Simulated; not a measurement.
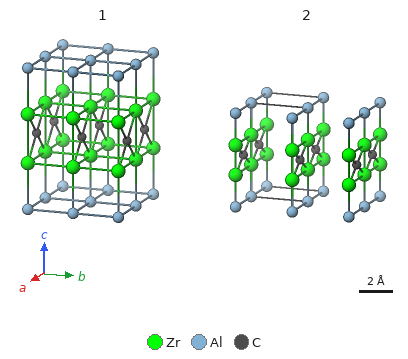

Two geometries of solid Zr2AlC (a generated structure, set up in Pmmm) (coarse preliminary run), drawn at one scale. One is the start of a relaxation, the other its converged end. The picture is a ball-and-stick view of the cell of the calculation, repeated 2 × 2 × 1 with one cell outlined, seen slightly off an axis.

All numbers below come from DFT PBE, scalar-relativistic, plane waves, PAW. Set-up: plane-wave cutoff 420 eV; k-point mesh 6 × 6 × 4; occupations gaussian; smearing width 0.1 eV; no spin polarisation; cell and atoms relaxed; force threshold 0.04 eV/Å; at most 70 steps.

Which geometry has the lower energy?

Structure 1 is the relaxed one. The largest moves relative to the cell, 0.13 Å, are those of Zr atoms. Al and C stay in place. The volume changes by +35.2 %, with a 2.791 → 3.128 Å (+12.1 %), b 3.704 → 2.958 Å (−20.1 %), c 5.925 → 8.944 Å (+50.9 %). Among the contacts that change: Zr–Zr 1.880 → 3.094 Å, Zr–Zr 3.365 → 4.400 Å, Al–Zr 2.023 → 2.925 Å, Al–Al 3.704 → 2.958 Å. Bond angles that change, for instance: Zr–C–Zr 112.1° → 90.6°, C–Zr–C 112.1° → 90.6°, Zr–C–Zr 67.9° → 89.4°. The space group stays Pmmm (No. 47). After 18 accepted moves (21 points after the start) the energy has fallen by 23.546 eV per cell of the calculation. The largest force component goes from 24 to 0.0012 eV/Å. The pressure goes from 155.84 to 0.00 GPa. The line search rejected the trial step at point 13 of the run. At 2 points the geometry stayed and the basis and grid were re-selected for the new cell (energy shift of 0.577 eV per cell of the calculation at most each time). The run took 36 s on 1 thread of AMD EPYC 9R45 96-Core Processor (Zen 5) (shared host), peak memory 0.43 GiB.

Limits of the set-up: the k-point mesh is coarse for a cell with partly filled bands.
